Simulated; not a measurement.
**Run report: LiSi₁₆ (charge +1), nudged elastic band (part 1 of 3)**

System: LiSi₁₆ (defect cell, 17 atoms in the cell, total charge +1).
Method: DFT PBE-D3(BJ), scalar-relativistic, plane waves, PAW, PAW set soft_1, no spin polarisation.

It belongs to a series of runs on one base structure; here: band between the two ends.

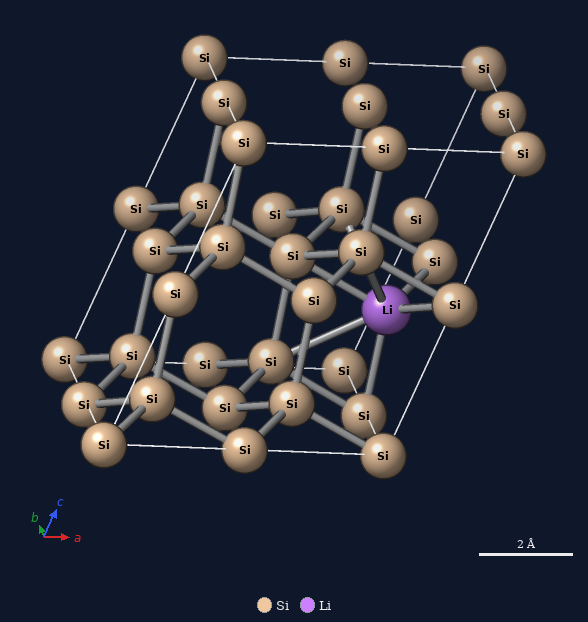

Figure 1. The input geometry (ball-and-stick view of the cell of the calculation, seen at an oblique angle). An atom can appear more than once, as a periodic image.

Input file
```yaml
crystal:
  lattice:
    - [0.0, 5.43, 5.43]
    - [5.43, 0.0, 5.43]
    - [5.43, 5.43, 0.0]
  atoms:
    - { symbol: Si, position: [-0.00502848, -0.0034678, -0.00231111] }
    - { symbol: Si, position: [0.12439609, 0.11874229, 0.11989813] }
    - { symbol: Si, position: [-0.00067124, -0.01155375, 0.49920692] }
    - { symbol: Si, position: [0.12393066, 0.11833676, 0.62381012] }
    - { symbol: Si, position: [-0.00062572, 0.4980616, -0.01041643] }
    - { symbol: Si, position: [0.12393001, 0.6226356, 0.11957806] }
    - { symbol: Si, position: [-0.00113155, 0.49749673, 0.49874016] }
    - { symbol: Si, position: [0.12155063, 0.62028264, 0.62143157] }
    - { symbol: Si, position: [0.49822948, -0.00321452, -0.00190606] }
    - { symbol: Si, position: [0.62243217, 0.12095778, 0.12229255] }
    - { symbol: Si, position: [0.49781109, -0.00346623, 0.49483266] }
    - { symbol: Si, position: [0.62001981, 0.11874406, 0.62425846] }
    - { symbol: Si, position: [0.49783327, 0.49349837, -0.00228725] }
    - { symbol: Si, position: [0.62004631, 0.62292449, 0.1199264] }
    - { symbol: Si, position: [0.4897022, 0.49806557, 0.49925641] }
    - { symbol: Si, position: [0.61970715, 0.62263509, 0.62380895] }
    - { symbol: Li, position: [0.87136263, 0.37017834, 0.37124885] }
total_charge: 1
basis:
  ecutwfc: 420.0
kpoints:
  mp_grid: { grid: [2, 2, 2] }
hamiltonian:
  xc: pbe
  dispersion: d3bj
  pseudopotentials: { kind: paw, paw: { folder: soft_1 } }
scf:
  occupations: { method: fermi_dirac, width: 0.05 }
  lower_state_search: "off"
neb:
  images: 3
  f_tol: 0.03
  initial_path: idpp
  max_iterations: 79
  optimiser: fire
  final_atoms:
    - { symbol: Si, position: [0.01094888, -0.00254001, -0.00272935] }
    - { symbol: Si, position: [0.13404968, 0.12220115, 0.12200964] }
    - { symbol: Si, position: [0.01093829, -0.00253635, 0.49459176] }
    - { symbol: Si, position: [0.13441264, 0.11904574, 0.62340333] }
    - { symbol: Si, position: [0.01093172, 0.49478292, -0.00272343] }
    - { symbol: Si, position: [0.13441384, 0.62359085, 0.11885567] }
    - { symbol: Si, position: [0.00589834, 0.4982516, 0.49806092] }
    - { symbol: Si, position: [0.13441432, 0.6235928, 0.62340666] }
    - { symbol: Si, position: [0.50665157, -0.00199694, -0.00219081] }
    - { symbol: Si, position: [0.63711739, 0.11967073, 0.11948663] }
    - { symbol: Si, position: [0.51340708, -0.01088601, 0.49887048] }
    - { symbol: Si, position: [0.63710453, 0.11967061, 0.62399902] }
    - { symbol: Si, position: [0.51340619, 0.49905422, -0.01106927] }
    - { symbol: Si, position: [0.63709617, 0.62419199, 0.11948612] }
    - { symbol: Si, position: [0.51340443, 0.499055, 0.49887172] }
    - { symbol: Si, position: [0.63787573, 0.62091907, 0.62073506] }
    - { symbol: Li, position: [0.38822963, 0.37079739, 0.37061685] }
  order_check: true
```

Launch command:
```bash
dft run input.yaml --threads 1 --pin off --max-ram 3072MiB --backend cpu --events-out ev --progress --plain --runs-dir out
```

Output
```
Warning: neb: disabling space-group detection — the band's intermediate images generally break the endpoint symmetry, so no spatial operation reduces the k-mesh or symmetrises the density, except that a semilocal band can use its path's symmetry ahead of convergence; time reversal is kept, so that k and −k are solved as one point where they differ and the mesh holds both, and exact exchange and, on two spinor components, a DFT+U term hold to it where the run has them: on two components no moment then forms, and a state that bears one, which a typed moment (crystal.atoms[].spin; refused beside efield: under a hybrid functional) reaches, can lie lower, under hf by electronvolts; crystal.symmetry.detect: false (a key that needs symmetry detection or time reversal refuses this as the deck is read) with time_reversal: false beside it drops time reversal too
Engine: dft, aarch64-unknown-linux-gnu
Pseudopotentials: kind: paw
Pseudopotential: Si, paw, valence charge 4, recommended cutoff 420 eV (normal), [file]
Pseudopotential: Li, paw, valence charge 3, recommended cutoff 420 eV (normal), [file]
Functional definition: PBE
  parameter kappa = 0.804
  parameter beta = 0.06672455060314922
  exchange = pbe_x(kappa = kappa, mu = beta*pi^2/3)
  correlation = pbe_c(beta = beta)
NEB image 0
Crystal: 17 atoms, lattice volume = 320.206 Å³
Basis set: ecut = 420 eV, 6231 PW (Γ), exchange–correlation on 108×108×108 points (8 copies of the dense FFT grid, shifted against one another)
Bands: 50, of which v1, the nominal top of the filled ones, is band 33 counted from 1 (32 counted from 0)
Symmetry: 1 space group operations
k-points: 8
Non-local potential: Si, projectors of the file, l = 0: 2, l = 1: 2, l = 2: 1
Non-local potential: Li, projectors of the file, l = 0: 3, l = 1: 2, l = 2: 1
PAW form: soft (Blöchl's): semilocal exchange-correlation on the pseudo side does not see the compensation charge
PAW one-centre angular grid: Si, 110 points (default); XC on 64 Gauss nodes
PAW one-centre angular grid: Li, 110 points (default); XC on 96 Gauss nodes
Initial density: superposition of atomic densities (chi_scale 0.1, normalization cell, long waves kept (reshape's long-wave potential 0.03 eV rms))
Initial wavefunctions: pseudopotential atomic-orbital guess
Functional: x = pbe(κ = 0.804, μ = 0.2195149727645171), c = pbe(β = 0.06672455060314922)
SCF iter   1: F=—  HF=-10390.927799 eV  |F-HF|=—  |Δ(HF+E_count)|=         —  Δρ=4.96e-2  dr2=1.03e1  ethr=3.10e-3  ⟨swp⟩=10.8  Hψ=2469  notcnv=0  defer=14
preconditioner: auto → Resta (q_TF=auto, 2.097 Å⁻¹)  ε∞=5.2  [insulator: Δε(μ)=0.840 eV  Ē_g=8.104 eV  σ=0.050 eV  W_gap=1.00  n_scr=58 (ndim 8)  ℏωp=16.6 eV  f_vac=0.000  D(μ)=0.00/eV (n_scr^D=0)  ε∞_Penn≈5.2]
SCF iter   2: F=—  HF=-10389.011464 eV  |F-HF|=—  |Δ(HF+E_count)|=    1.92e0  Δρ=2.85e-2  dr2=2.99e0  ethr=3.10e-3  ⟨swp⟩=3.6  Hψ=798  notcnv=0  defer=64
SCF iter   3: F=—  HF=-10388.317045 eV  |F-HF|=—  |Δ(HF+E_count)|=   6.94e-1  Δρ=3.48e-3  dr2=6.86e-2  ethr=3.10e-3  ⟨swp⟩=3.4  Hψ=686  notcnv=0  defer=64
SCF iter   4: F=—  HF=-10388.337153 eV  |F-HF|=—  |Δ(HF+E_count)|=   2.01e-2  Δρ=1.28e-3  dr2=5.90e-3  ethr=1.04e-4  ⟨swp⟩=2.2  Hψ=564  notcnv=0  defer=64
SCF iter   5: F=—  HF=-10388.345969 eV  |F-HF|=—  |Δ(HF+E_count)|=   8.82e-3  Δρ=2.07e-4  dr2=1.79e-4  ethr=8.93e-6  ⟨swp⟩=2.0  Hψ=643  notcnv=0  defer=64
SCF iter   6: F=—  HF=-10388.346304 eV  |F-HF|=—  |Δ(HF+E_count)|=   3.34e-4  Δρ=3.00e-5  dr2=2.82e-6  ethr=2.71e-7  ⟨swp⟩=2.0  Hψ=597  notcnv=0  defer=64
SCF iter   7: F=—  HF=-10388.346344 eV  |F-HF|=—  |Δ(HF+E_count)|=   4.06e-5  Δρ=5.61e-6  dr2=1.05e-7  ethr=4.28e-9  ⟨swp⟩=2.0  Hψ=661  notcnv=0  defer=64
SCF iter   8: F=-10388.346345 eV  HF=-10388.346345 eV  |F-HF|=6.94e-9  |Δ(HF+E_count)|=   2.42e-7  Δρ=9.17e-7  dr2=3.33e-9  ethr=1.52e-10  ⟨swp⟩=4.4  Hψ=1208  notcnv=0
SCF 1 converged in 8 iterations: F = -10388.346345 eV  dr2 = 3.33e-9
  greatest PAW one-centre occupation: 1.000 electrons in one spin orbital (limit 2), on the Li atom at site 16 (counted from 0), in its partial waves of l = 0
NSCF: frozen V_eff on 8 k-points
NEB image 4
SCF iter   1: F=—  HF=-10390.926783 eV  |F-HF|=—  |Δ(HF+E_count)|=         —  Δρ=4.96e-2  dr2=1.03e1  ethr=3.10e-3  ⟨swp⟩=11.0  Hψ=2503  notcnv=0  defer=11
preconditioner: auto → Resta (q_TF=auto, 2.097 Å⁻¹)  ε∞=5.2  [insulator: Δε(μ)=0.839 eV  Ē_g=8.104 eV  σ=0.050 eV  W_gap=1.00  n_scr=58 (ndim 8)  ℏωp=16.6 eV  f_vac=0.000  D(μ)=0.00/eV (n_scr^D=0)  ε∞_Penn≈5.2]
SCF iter   2: F=—  HF=-10389.011402 eV  |F-HF|=—  |Δ(HF+E_count)|=    1.92e0  Δρ=2.85e-2  dr2=2.99e0  ethr=3.10e-3  ⟨swp⟩=3.6  Hψ=802  notcnv=0  defer=64
SCF iter   3: F=—  HF=-10388.316570 eV  |F-HF|=—  |Δ(HF+E_count)|=   6.95e-1  Δρ=3.47e-3  dr2=6.88e-2  ethr=3.10e-3  ⟨swp⟩=3.1  Hψ=654  notcnv=0  defer=64
SCF iter   4: F=—  HF=-10388.336767 eV  |F-HF|=—  |Δ(HF+E_count)|=   2.02e-2  Δρ=1.31e-3  dr2=6.10e-3  ethr=1.04e-4  ⟨swp⟩=2.1  Hψ=575  notcnv=0  defer=64
SCF iter   5: F=—  HF=-10388.345706 eV  |F-HF|=—  |Δ(HF+E_count)|=   8.94e-3  Δρ=1.94e-4  dr2=1.72e-4  ethr=9.24e-6  ⟨swp⟩=2.0  Hψ=646  notcnv=0  defer=64
SCF iter   6: F=—  HF=-10388.346018 eV  |F-HF|=—  |Δ(HF+E_count)|=   3.11e-4  Δρ=3.03e-5  dr2=2.91e-6  ethr=2.61e-7  ⟨swp⟩=2.0  Hψ=597  notcnv=0  defer=64
SCF iter   7: F=—  HF=-10388.346050 eV  |F-HF|=—  |Δ(HF+E_count)|=   3.24e-5  Δρ=6.04e-6  dr2=1.19e-7  ethr=4.41e-9  ⟨swp⟩=2.0  Hψ=661  notcnv=0  defer=64
SCF iter   8: F=-10388.346050 eV  HF=-10388.346050 eV  |F-HF|=6.24e-9  |Δ(HF+E_count)|=   3.09e-7  Δρ=8.94e-7  dr2=3.18e-9  ethr=1.52e-10  ⟨swp⟩=4.4  Hψ=1210  notcnv=0
SCF 2 converged in 8 iterations: F = -10388.346050 eV  dr2 = 3.18e-9
NSCF: frozen V_eff on 8 k-points
NEB end point (image 0): max|allowed force component| = 9.049e-3 eV/Å (the criterion of neb.relax_end_points is 1.000e-2)
NEB end point (image 4): max|allowed force component| = 1.153e-2 eV/Å (the criterion of neb.relax_end_points is 1.000e-2)
NEB image 1
SCF iter   1: F=—  HF=-10389.298045 eV  |F-HF|=—  |Δ(HF+E_count)|=         —  Δρ=5.09e-2  dr2=9.89e0  ethr=3.10e-3  ⟨swp⟩=11.0  Hψ=2522  notcnv=0  defer=10
preconditioner: auto → Resta (q_TF=auto, 2.097 Å⁻¹)  ε∞=5.2  [insulator: Δε(μ)=0.418 eV  Ē_g=8.071 eV  σ=0.050 eV  W_gap=0.97  n_scr=58 (ndim 8)  ℏωp=16.6 eV  f_vac=0.000  D(μ)=0.20/eV (n_scr^D=0)  ε∞_Penn≈5.2]
SCF iter   2: F=—  HF=-10387.328349 eV  |F-HF|=—  |Δ(HF+E_count)|=    1.97e0  Δρ=2.92e-2  dr2=3.11e0  ethr=3.10e-3  ⟨swp⟩=3.5  Hψ=753  notcnv=0  defer=66
SCF iter   3: F=—  HF=-10386.571086 eV  |F-HF|=—  |Δ(HF+E_count)|=   7.57e-1  Δρ=3.00e-3  dr2=4.44e-2  ethr=3.10e-3  ⟨swp⟩=2.8  Hψ=605  notcnv=0  defer=66
SCF iter   4: F=—  HF=-10386.597019 eV  |F-HF|=—  |Δ(HF+E_count)|=   2.59e-2  Δρ=1.25e-3  dr2=5.73e-3  ethr=6.72e-5  ⟨swp⟩=2.6  Hψ=670  notcnv=0  defer=62
SCF iter   5: F=—  HF=-10386.604435 eV  |F-HF|=—  |Δ(HF+E_count)|=   7.42e-3  Δρ=2.07e-4  dr2=2.69e-4  ethr=8.68e-6  ⟨swp⟩=2.0  Hψ=604  notcnv=0  defer=62
SCF iter   6: F=—  HF=-10386.604737 eV  |F-HF|=—  |Δ(HF+E_count)|=   3.01e-4  Δρ=4.49e-5  dr2=9.20e-6  ethr=4.08e-7  ⟨swp⟩=2.0  Hψ=598  notcnv=0  defer=62
SCF iter   7: F=—  HF=-10386.604728 eV  |F-HF|=—  |Δ(HF+E_count)|=   8.57e-6  Δρ=1.16e-5  dr2=7.09e-7  ethr=1.39e-8  ⟨swp⟩=2.0  Hψ=660  notcnv=0  defer=62
[...]
NEB image 2
preconditioner: auto → Resta (q_TF=auto, 2.097 Å⁻¹)  ε∞=5.3  [insulator: Δε(μ)=0.149 eV  Ē_g=8.032 eV  σ=0.050 eV  W_gap=0.63  n_scr=58 (ndim 8)  ℏωp=16.6 eV  f_vac=0.000  D(μ)=1.73/eV (n_scr^D=0)  ε∞_Penn≈5.3]
preconditioner: auto → Kerker (q_TF=auto, 2.097 Å⁻¹)  [metal: Δε(μ)=0.097 eV  Ē_g=7.990 eV  σ=0.050 eV  W_gap=0.45  n_scr=58 (ndim 8)  ℏωp=16.6 eV  f_vac=0.000  D(μ)=2.36/eV (n_scr^D=8)]
NEB image 3
preconditioner: auto → Resta (q_TF=auto, 2.097 Å⁻¹)  ε∞=5.2  [insulator: Δε(μ)=0.415 eV  Ē_g=8.070 eV  σ=0.050 eV  W_gap=0.97  n_scr=58 (ndim 8)  ℏωp=16.6 eV  f_vac=0.000  D(μ)=0.20/eV (n_scr^D=0)  ε∞_Penn≈5.2]
NEB iter   1: max|band force component| = 6.262e0 eV/Å  barrier→ = 3.2233 eV  barrier← = 3.2230 eV  Δτ_max = 0.0905 Å  (41 SCF iters)
NEB image 1
Initial density: handed on by an earlier stage of this run
Initial wavefunctions: those handed on with the density
preconditioner: auto → Resta (q_TF=auto, 2.097 Å⁻¹)  ε∞=5.4  [insulator: Δε(μ)=0.295 eV  Ē_g=7.949 eV  σ=0.050 eV  W_gap=0.90  n_scr=58 (ndim 8)  ℏωp=16.6 eV  f_vac=0.000  D(μ)=0.63/eV (n_scr^D=0)  ε∞_Penn≈5.4]
NEB image 2
preconditioner: auto → Kerker (q_TF=auto, 2.097 Å⁻¹)  [metal: Δε(μ)=0.021 eV  Ē_g=7.923 eV  σ=0.050 eV  W_gap=0.11  n_scr=58 (ndim 8)  ℏωp=16.6 eV  f_vac=0.000  D(μ)=2.73/eV (n_scr^D=14)]
NEB image 3
preconditioner: auto → Resta (q_TF=auto, 2.097 Å⁻¹)  ε∞=5.4  [insulator: Δε(μ)=0.293 eV  Ē_g=7.949 eV  σ=0.050 eV  W_gap=0.90  n_scr=58 (ndim 8)  ℏωp=16.6 eV  f_vac=0.000  D(μ)=0.64/eV (n_scr^D=0)  ε∞_Penn≈5.4]
NEB iter   2: max|band force component| = 4.443e0 eV/Å  barrier→ = 2.4379 eV  barrier← = 2.4376 eV  Δτ_max = 0.1544 Å  (19 SCF iters)
[... from here on the SCF iterations and repeated set-up lines of each step are left out, up to the last step ...]
NEB image 1
NEB image 2
NEB image 3
NEB iter   3: max|band force component| = 2.634e0 eV/Å  barrier→ = 1.6544 eV  barrier← = 1.6542 eV  Δτ_max = 0.1905 Å  (19 SCF iters)
NEB image 1
NEB image 2
NEB image 3
NEB iter   4: max|band force component| = 2.245e0 eV/Å  barrier→ = 1.1548 eV  barrier← = 1.1545 eV  Δτ_max = 0.2000 Å  (21 SCF iters)
NEB image 1
NEB image 2
NEB image 3
NEB iter   5: max|band force component| = 1.880e0 eV/Å  barrier→ = 0.8330 eV  barrier← = 0.8327 eV  Δτ_max = 0.0272 Å  (20 SCF iters)
NEB image 1
NEB image 2
NEB image 3
NEB iter   6: max|band force component| = 1.544e0 eV/Å  barrier→ = 0.7557 eV  barrier← = 0.7554 eV  Δτ_max = 0.0495 Å  (16 SCF iters)
NEB image 1
NEB image 2
NEB image 3
NEB iter   7: max|band force component| = 9.248e-1 eV/Å  barrier→ = 0.6759 eV  barrier← = 0.6756 eV  Δτ_max = 0.0617 Å  (18 SCF iters)
NEB image 1
NEB image 2
NEB image 3
NEB iter   8: max|band force component| = 1.002e0 eV/Å  barrier→ = 0.6583 eV  barrier← = 0.6580 eV  Δτ_max = 0.0036 Å  (18 SCF iters)
NEB image 1
NEB image 2
NEB image 3
NEB iter   9: max|band force component| = 9.892e-1 eV/Å  barrier→ = 0.6545 eV  barrier← = 0.6542 eV  Δτ_max = 0.0072 Å  (12 SCF iters)
NEB image 1
NEB image 2
NEB image 3
NEB iter  10: max|band force component| = 9.644e-1 eV/Å  barrier→ = 0.6480 eV  barrier← = 0.6477 eV  Δτ_max = 0.0108 Å  (13 SCF iters)
NEB image 1
NEB image 2
NEB image 3
NEB iter  11: max|band force component| = 9.272e-1 eV/Å  barrier→ = 0.6403 eV  barrier← = 0.6400 eV  Δτ_max = 0.0143 Å  (15 SCF iters)
NEB image 1
NEB image 2
NEB image 3
NEB iter  12: max|band force component| = 8.772e-1 eV/Å  barrier→ = 0.6331 eV  barrier← = 0.6328 eV  Δτ_max = 0.0179 Å  (15 SCF iters)
NEB image 1
NEB image 2
NEB image 3
NEB iter  13: max|band force component| = 8.135e-1 eV/Å  barrier→ = 0.6276 eV  barrier← = 0.6273 eV  Δτ_max = 0.0212 Å  (15 SCF iters)
NEB image 1
NEB image 2
NEB image 3
```

Timing: the PBE-D3(BJ) path search behind this (17 atoms in its input) needed 24 min (wall time) on one thread of Arm Neoverse N1, with a peak memory of 0.76 GiB. The host was shared, so the time is rough. The program was a development build.
